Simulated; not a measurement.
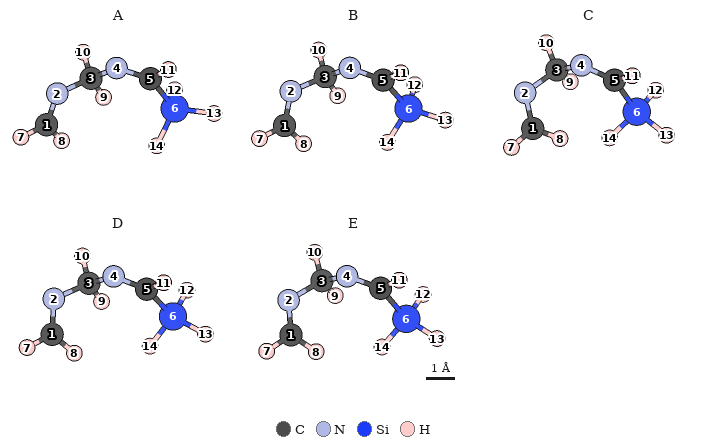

5 geometries from one relaxation of C$_{3}$H$_{8}$N$_{2}$Si, in shuffled order. The picture is a ball-and-stick view, seen face on.

The run was meant to prepare an end point of a later path (torsion) calculation, from a guessed geometry; whether the relaxed structure still is that end point isn't judged here.

Computed with an electronic-structure code, RKS B3LYP-D4/cc-pVDZ. Settings: no spin polarisation; force threshold 0.015 eV/Å; at most 40 steps.

Question: Order the frames from highest to lowest energy.

Answer: C, E, D, B, A. They are steps 0, 3, 7, 10, 24, at +14.5 kcal/mol, +3.78 kcal/mol, +1.76 kcal/mol, +0.62 kcal/mol relative to the last. Over 20 accepted moves (24 points after the start) the energy falls by 14.5 kcal/mol. Largest force component: 5.2 eV/Å at the start, 0.015 eV/Å at the end. The line search rejected the trial steps at points 13, 15, 18, 21 of the run, counted from 0. The largest move after the best rigid fit is that of H8, 1.29 Å. By element the largest moves are H 1.29 Å, C 0.63 Å, N 0.31 Å, Si 0.31 Å. Among the contacts that change: C3–N4 1.352 → 1.453 Å, C1–H8 1.062 → 1.109 Å, C1–N2 1.315 → 1.268 Å, C5–Si6 1.885 → 1.929 Å. Among the angles between lasting bonds that change: H9–C3–H10 100.0° → 107.8°, N4–C3–H10 112.8° → 106.6°, C3–N4–C5 124.6° → 118.6°. Among other motions, groups turn about N2–C3 by about 45°, C5–Si6 by about 20°. The run took 73 s on 2 threads of Intel(R) Xeon(R) 6975P-C (Granite Rapids), with other jobs on the host, peak memory 0.34 GiB.
